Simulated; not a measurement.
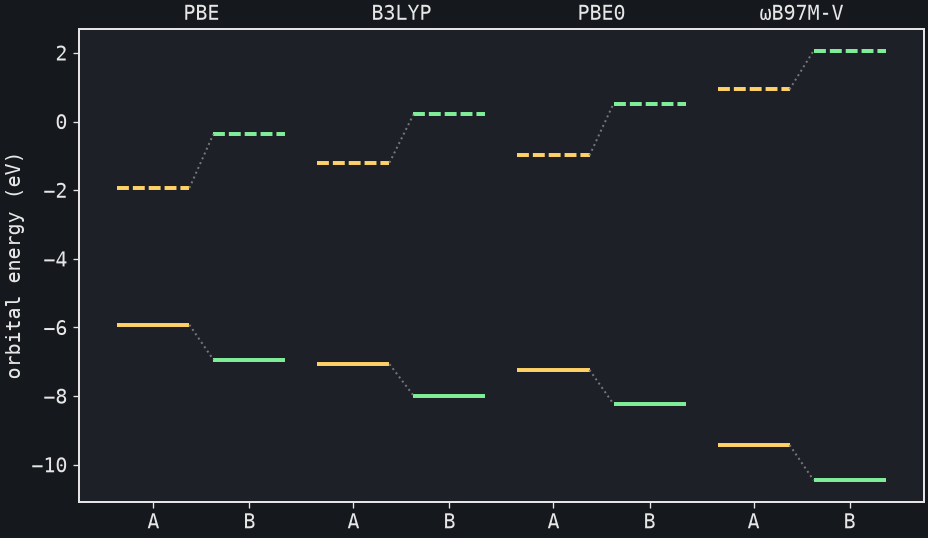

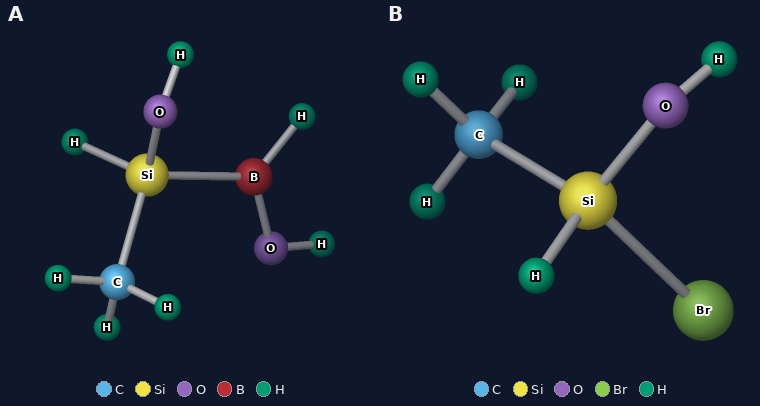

One change: A, CH₇BO₂Si (SMILES C[Si@@H](O)BO), becomes B, CH₅BrOSi (SMILES C[Si@H](O)Br). BH₂O (bound through B) on Si is replaced by Br. HOMO (solid) and LUMO (dashed) computed in def2-TZVPP at PBE0-D4/def2-TZVP geometries, both minima by their frequencies, gas phase. Empty levels above zero depend strongly on the basis.

Question: What does the change do to HOMO and LUMO?

Answer: PBE: the HOMO falls by 1.02 eV, the LUMO rises by 1.57 eV, and the separation goes from 3.99 to 6.58 eV. B3LYP: the HOMO falls by 0.92 eV, the LUMO rises by 1.41 eV, and the separation goes from 5.87 to 8.19 eV. PBE0: the HOMO falls by 0.99 eV, the LUMO rises by 1.51 eV, and the separation goes from 6.25 to 8.75 eV. ωB97M-V: the HOMO falls by 1.03 eV, the LUMO rises by 1.13 eV, and the separation goes from 10.36 to 12.51 eV.

Question: Do the functionals agree on the effect?

Answer: They agree on the direction for both levels; the HOMO shift lies between −1.03 and −0.92 eV and the LUMO shift between 1.13 and 1.57 eV, while the separations themselves differ by up to 6.4 eV between functionals.

Known limits of this run: one conformer of each flexible molecule.
